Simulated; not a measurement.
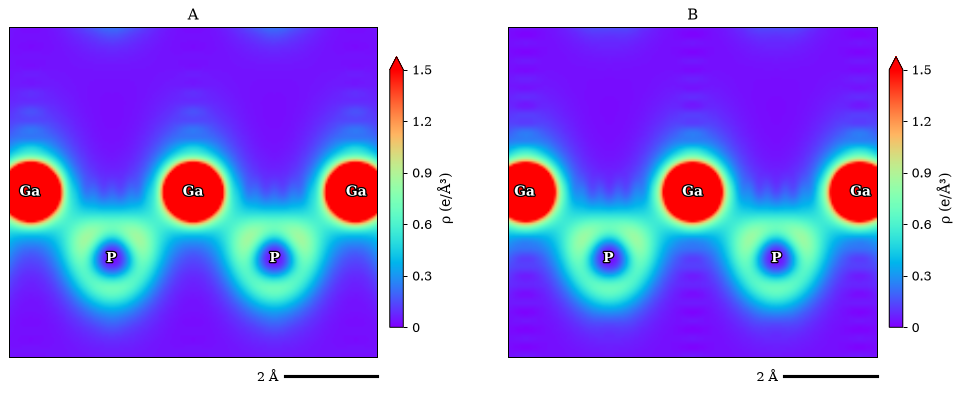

Ga3P. The valence pseudo-density of two cells that differ in size and shape, on the (100) plane of each (indices in the axes of the calculation cell), at one length scale and on one colour scale; one has 19.8 and the other 21.2 Å³ an atom.

Space group P-4m2; a generated structure, not necessarily the stable one.

Theory: DFT PBE, scalar-relativistic, plane waves, PAW.

The larger cell:

```xyz
4
Lattice="3.6307 0.0000 0.0000 0.0000 3.6307 0.0000 0.0000 0.0000 6.4317" Properties=species:S:1:pos:R:3 pbc="T T T"
Ga    1.8154    0.0000    4.9958
Ga    0.0000    1.8154    1.4359
Ga    1.8154    1.8154    3.2159
P     0.0000    0.0000    0.0000
```

The smaller cell: a = 3.527 Å, b = 3.527 Å, c = 6.379 Å, α = 90.00°, β = 90.00°, γ = 90.00°.

**Which is the denser cell? Describe the effect of the change.**

Panel A is the smaller cell, by 6 % in volume. From the larger cell to the smaller, the shortest Ga–P contact goes from 2.31 to 2.27 Å, and the density at its midpoint from 0.58 to 0.62 e/Å³; the pressure goes from 3.4 to 8 GPa.

Of two timed runs behind this (PBE fixed-volume relaxation; inputs of 4 atoms), the shorter took 28 s of wall time and the longer 33 s, on one thread of Intel Xeon 6975P-C (Granite Rapids). The hosts were shared, so the times are rough. The program was a development build.
